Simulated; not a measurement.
# F on Mo(100): the work function

The potential energy of an electron, averaged over planes parallel to the surface, for a clean slab of Mo(100) and one with F on its upper face (PBE). Zero is each slab's Fermi level.

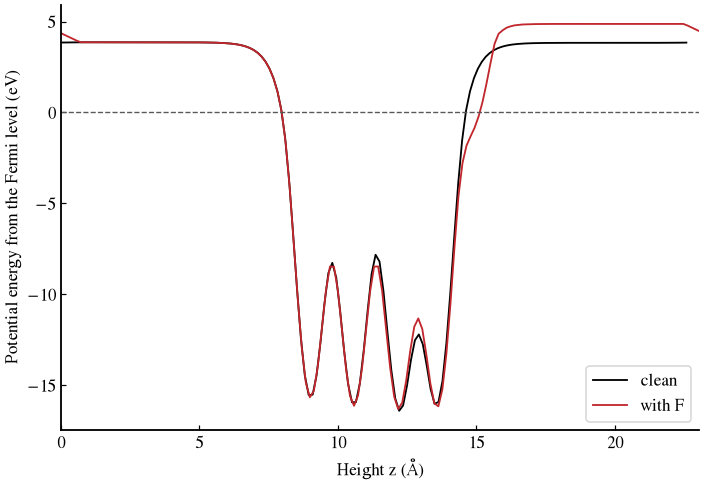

There is one F atom to 19.8 Å² of surface. F raises the work function of the covered face from 3.83 to 4.87 eV; the bare lower face of the same slab stays at 3.86 eV. A rise means that the layer carries a dipole with its negative end outwards, of 0.11 e Å for each adsorbate. The slopes at the cell's edges are the counter-step of the dipole correction.

Values given without a source come from calculations.

Wall times of the underlying runs (PBE, cutoff 420 eV), all on 4 threads of Arm Neoverse V1, shared host:

| run | formula | atoms | k-mesh | wall time |
| --- | --- | --- | --- | --- |
| relaxation of atoms | Mo | 4 | 12×12×1 | 18 s |
| relaxation of atoms and DOS | Mo8F | 18 | 6×6×1 | 5.3 min |
